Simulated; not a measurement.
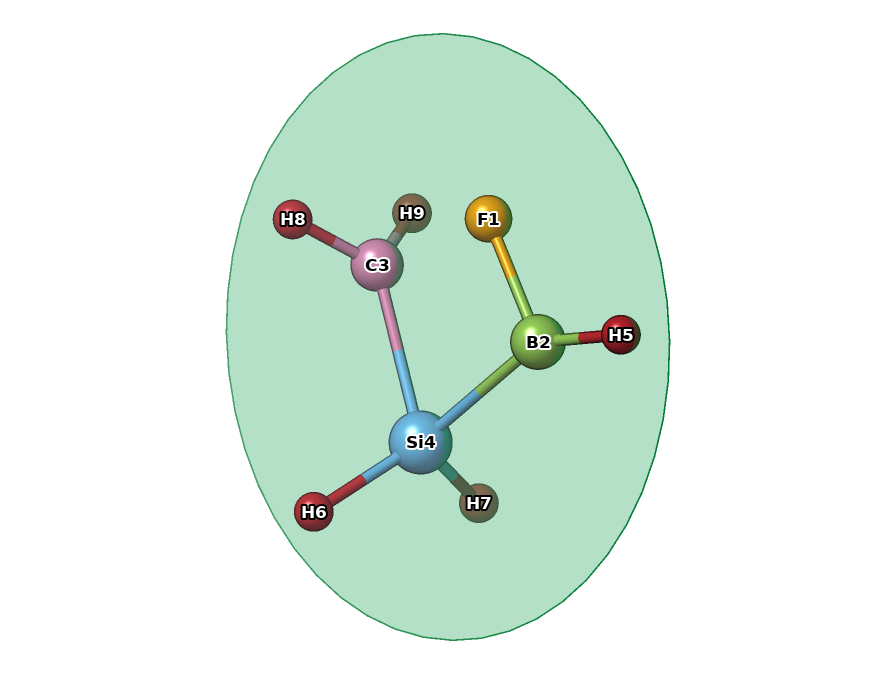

A disc through the centre of mass is drawn in. Distant atoms are faded towards the background colour. State: charge +1, singlet. The geometry was computed by an optimisation with PBE-D4/def2-SVP. No frequency run is at hand to confirm it as a minimum.

### Is the plane of the disc a mirror plane of the structure?

Yes. The reflection leaves F1, B2, C3, Si4, H5 in place and moves H6 ↔ H7; H8 ↔ H9. The point group is Cs.

A run of the calculation behind this (9 atoms in its input) needed 18 s (wall time) on 2 threads of Intel Xeon Platinum 8175M. The host was shared, so the time is rough. The program was a development build.
